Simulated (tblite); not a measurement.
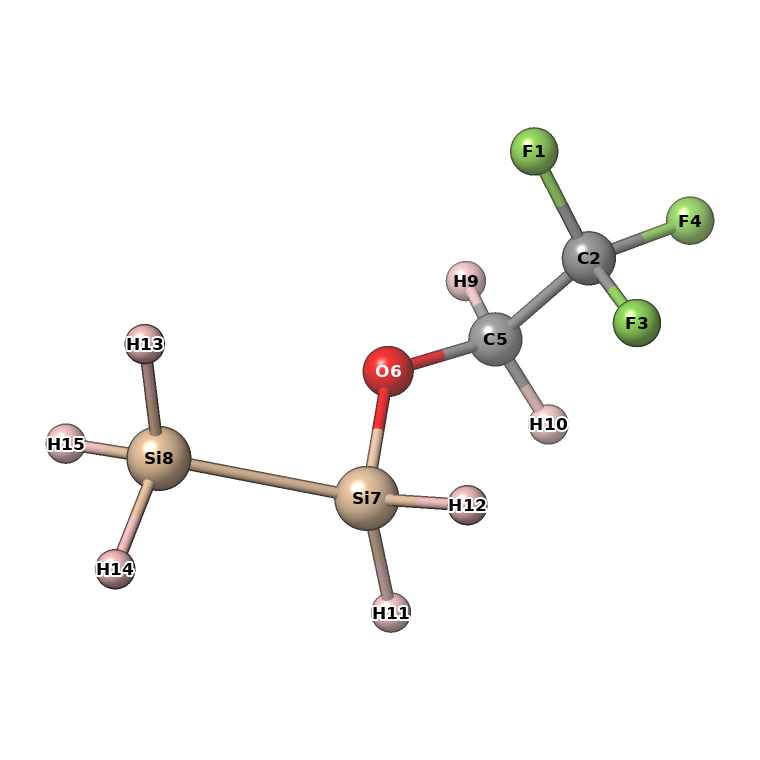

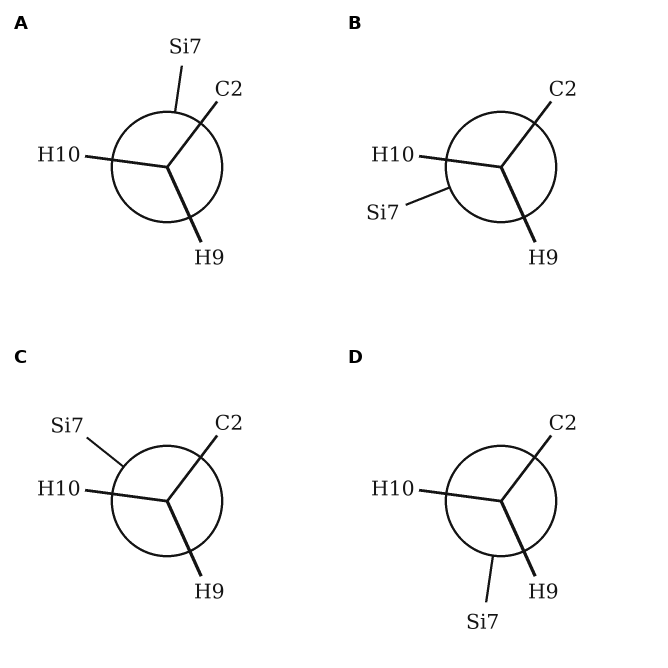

Atoms fade into the background with distance from the viewer. Bonds that would overlap in a projection are set slightly apart. Computed geometry: GFN2-xTB optimisation. A GFN2-xTB frequency run at this geometry shows a minimum.

> Which Newman projection shows the view along C5–O6, with C5 in front?

C. The torsion angle C2–C5–O6–Si7 is −89°, about perpendicular.

Time and hardware: the GFN2-xTB harmonic vibrations run behind this (15 atoms in its input) needed 1.8 s of wall time on one thread of Intel Xeon at 2.5 GHz, with a peak memory of 0.18 GiB. The host was shared with other jobs.
